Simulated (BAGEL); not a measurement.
# SiN2H5F (SMILES N[SiH](N)F): PBE0/cc-pVDZ (density fitting with qzvpp-jkfit)

Aim: the energy change on altering one bond length of SiN2H5F at PBE0/cc-pVDZ (density fitting with qzvpp-jkfit), from 2 runs. 

Program for the calculation: BAGEL 1.2.2.

1 further run of the same task is left out (set aside as unsound or not needed).

### 1 The molecule

The species is SiN2H5F (9 atoms), meant as a singlet with charge 0. As SMILES, `N[SiH](N)F`. The coordinates come from a PBE0-D4/def2-TZVP relaxation. This is one conformer, not always the lowest.

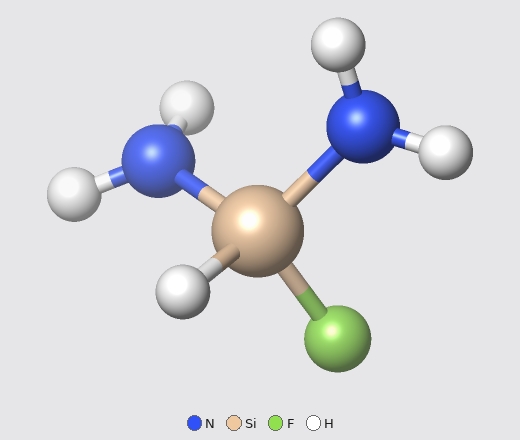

Viewed from a chosen angle; nitrogen blue, silicon light orange, fluorine green, hydrogen white.

### 2 A single-point energy at PBE0/cc-pVDZ (density fitting with qzvpp-jkfit)

Input file job.json:

```json
{ "bagel": [

{
  "title": "molecule",
  "basis": "cc-pvdz.json",
  "df_basis": "qzvpp-jkfit",
  "angstrom": "true",
  "geometry": [
    { "atom": "N", "xyz": [      -0.745300,       1.091200,      -0.553800 ] },
    { "atom": "Si", "xyz": [       0.360600,      -0.187700,      -0.386700 ] },
    { "atom": "N", "xyz": [       0.243900,      -0.772200,       1.198500 ] },
    { "atom": "F", "xyz": [      -0.056700,      -1.206800,      -1.552400 ] },
    { "atom": "H", "xyz": [      -1.091200,       1.362900,      -1.458400 ] },
    { "atom": "H", "xyz": [      -0.772300,       1.847100,       0.108800 ] },
    { "atom": "H", "xyz": [       1.799800,       0.074400,      -0.624200 ] },
    { "atom": "H", "xyz": [       0.995300,      -1.289700,       1.622500 ] },
    { "atom": "H", "xyz": [      -0.645500,      -0.965500,       1.628600 ] }
  ]
},

{ "title": "ks", "xc_func": "pbe0" },

{ "title": "print", "file": "orbitals.molden", "orbitals": "true" }

]}
```

The basis set cc-pVDZ is read from a file made from the Basis Set Exchange's data (not shown).

Run with:

```
BAGEL_NUM_THREADS=1 BAGEL job.json > job.out
```

The program printed:

```text
* using 1 threads per process

  ===============================================================
  ===============================================================

  *** Geometry ***

  { "atom" : "N", "xyz" : [     -1.408413,      2.062069,     -1.046530 ] },
  { "atom" : "Si", "xyz" : [      0.681435,     -0.354702,     -0.730757 ] },
  { "atom" : "N", "xyz" : [      0.460904,     -1.459247,      2.264837 ] },
  { "atom" : "F", "xyz" : [     -0.107147,     -2.280521,     -2.933611 ] },
  { "atom" : "H", "xyz" : [     -2.062069,      2.575508,     -2.755977 ] },
  { "atom" : "H", "xyz" : [     -1.459435,      3.490513,      0.205602 ] },
  { "atom" : "H", "xyz" : [      3.401129,      0.140596,     -1.179567 ] },
  { "atom" : "H", "xyz" : [      1.880844,     -2.437180,      3.066081 ] },
  { "atom" : "H", "xyz" : [     -1.219818,     -1.824531,      3.077608 ] },

  Number of auxiliary basis functions:      449

  Since a DF basis is specified, we compute 2- and 3-index integrals:
    o Being stored without compression. Storage requirement is 0.026 GB

  Number of basis functions:       85
  Number of electrons      :       42

    * METHOD: MOLECULE                             0.23

  *** Kohn-Sham DFT ***

    * Removing 16334 points whose weight is below 1.00e-10
    * Grid points: 117820

  === Nuclear Repulsion ===
   186.1429506586

       - DIIS with orbital gradients will be used.

  === KS iteration (pbe0 / cc-pvdz.json) ===
      0       -474.66750723          0.10859410           0.62
      1       -455.06578061          0.15605454           0.68
      2       -448.23497587          0.19717525           0.50
      3       -491.60787426          0.10744458           0.56
      4       -500.28010530          0.04158514           0.46
      5       -500.80617628          0.03661117           0.44
      6       -501.59774205          0.00508974           0.36
      7       -501.60536672          0.00397191           0.38
      8       -501.61789695          0.00040299           0.41
      9       -501.61797748          0.00015151           0.44
     10       -501.61798820          0.00003778           0.37
     11       -501.61798891          0.00001491           0.34
     12       -501.61798902          0.00000346           0.35
     13       -501.61798903          0.00000183           0.42
     14       -501.61798903          0.00000052           0.39
     15       -501.61798903          0.00000036           0.37
     16       -501.61798903          0.00000005           0.37
     17       -501.61798903          0.00000003           0.35
     18       -501.61798903          0.00000001           0.38
    * SCF iteration converged.

    * Permanent dipole moment:
           (    0.134643,    -0.462774,    -0.680246) a.u.

    * METHOD: KS                                   8.87

    * METHOD: PRINT                                0.01

  ===============================================================
```

Wall time 10 s (1 thread of Intel Xeon 6975P-C (Granite Rapids), shared host); peak memory 0.46 GiB.

### 3 The distorted shape

Input file input.json:

```json
{ "bagel": [

{
  "title": "molecule",
  "basis": "cc-pvdz.json",
  "df_basis": "qzvpp-jkfit",
  "angstrom": true,
  "geometry": [
    { "atom": "N", "xyz": [      -1.647008,       1.712220,      -1.062616 ] },
    { "atom": "Si", "xyz": [      -0.541108,       0.433320,      -0.895516 ] },
    { "atom": "N", "xyz": [      -0.657808,      -0.151180,       0.689684 ] },
    { "atom": "F", "xyz": [      -0.958408,      -0.585780,      -2.061216 ] },
    { "atom": "H", "xyz": [      -1.992908,       1.983920,      -1.967216 ] },
    { "atom": "H", "xyz": [      -1.674008,       2.468120,      -0.400016 ] },
    { "atom": "H", "xyz": [       0.898092,       0.695420,      -1.133016 ] },
    { "atom": "H", "xyz": [       0.995300,      -1.289700,       1.622500 ] },
    { "atom": "H", "xyz": [      -1.547208,      -0.344480,       1.119784 ] }
  ]
},

{ "title": "ks", "xc_func": "pbe0" },

{ "title": "print", "file": "orbitals.molden", "orbitals": true }

]}
```

The basis set cc-pVDZ is read from a file made from the Basis Set Exchange's data (not shown).

Run with:

```
BAGEL_NUM_THREADS=1 BAGEL input.json > input.out
```

The program printed:

```text
* using 1 threads per process

  ===============================================================
  ===============================================================

  *** Geometry ***

  { "atom" : "N", "xyz" : [     -3.112394,      3.235627,     -2.008053 ] },
  { "atom" : "Si", "xyz" : [     -1.022546,      0.818856,     -1.692280 ] },
  { "atom" : "N", "xyz" : [     -1.243077,     -0.285689,      1.303314 ] },
  { "atom" : "F", "xyz" : [     -1.811129,     -1.106964,     -3.895134 ] },
  { "atom" : "H", "xyz" : [     -3.766050,      3.749065,     -3.717499 ] },
  { "atom" : "H", "xyz" : [     -3.163417,      4.664071,     -0.755921 ] },
  { "atom" : "H", "xyz" : [      1.697148,      1.314153,     -2.141090 ] },
  { "atom" : "H", "xyz" : [      1.880844,     -2.437180,      3.066081 ] },
  { "atom" : "H", "xyz" : [     -2.923799,     -0.650973,      2.116085 ] },

  Number of auxiliary basis functions:      449

  Since a DF basis is specified, we compute 2- and 3-index integrals:
    o Being stored without compression. Storage requirement is 0.026 GB

  Number of basis functions:       85
  Number of electrons      :       42

    * METHOD: MOLECULE                             0.21

  *** Kohn-Sham DFT ***

    * Removing 15257 points whose weight is below 1.00e-10
    * Grid points: 118897

  === Nuclear Repulsion ===
   182.4340951269

       - DIIS with orbital gradients will be used.

  === KS iteration (pbe0 / cc-pvdz.json) ===
      0       -475.09592636          0.10722347           0.38
      1       -457.83822163          0.13921382           0.47
      2       -448.80622899          0.19269401           0.40
      3       -491.90977529          0.09801113           0.37
      4       -499.76193385          0.04130600           0.36
      5       -499.28267418          0.05672242           0.36
      6       -501.27582579          0.01256578           0.36
      7       -501.11553461          0.01868626           0.48
      8       -501.41053499          0.00098081           0.38
      9       -501.41069276          0.00095256           0.35
     10       -501.41128275          0.00035643           0.44
     11       -501.41135324          0.00018780           0.45
     12       -501.41137332          0.00010677           0.40
     13       -501.41138106          0.00001390           0.44
     14       -501.41138119          0.00000304           0.34
     15       -501.41138119          0.00000085           0.39
     16       -501.41138119          0.00000028           0.43
     17       -501.41138119          0.00000023           0.47
     18       -501.41138119          0.00000009           0.41
     19       -501.41138119          0.00000006           0.41
     20       -501.41138119          0.00000006           0.42
     21       -501.41138119          0.00000001           0.42
    * SCF iteration converged.

    * Permanent dipole moment:
           (    0.198457,    -0.574470,    -0.552513) a.u.

    * METHOD: KS                                   9.60

    * METHOD: PRINT                                0.01

  ===============================================================
```

Wall time 11 s (1 thread of Intel Xeon 6975P-C (Granite Rapids), shared host); peak memory 0.47 GiB.

### 4 What came out

At PBE0/cc-pVDZ (density fitting with qzvpp-jkfit):

| quantity | value |
| --- | --- |
| first shape: total energy | -501.61799 Eh |
| first shape: dipole moment | 2.12 D |
| first shape: HOMO energy | -7.30 eV |
| first shape: LUMO energy | 1.81 eV |
| first shape: HOMO–LUMO gap | 9.11 eV |
| distorted shape: total energy | -501.41138 Eh |
| distorted shape: dipole moment | 2.09 D |
| distorted shape: HOMO energy | -7.39 eV |
| distorted shape: LUMO energy | -4.42 eV |
| distorted shape: HOMO–LUMO gap | 2.97 eV |
| energy change with the N3–H8 bond stretched from 1.006 to 2.213 Å | 5.622 eV |

What this shows: One bond (distorted shape) is far stretched, which a spin-restricted single reference describes badly; a broken-symmetry solution may lie lower. With the N3–H8 bond stretched from 1.006 to 2.213 Å the energy rises by 5.62 eV (130 kcal/mol). The first shape isn't relaxed at this level, so the change isn't measured from a minimum. A restricted reference can't describe the breaking bond well at this length.
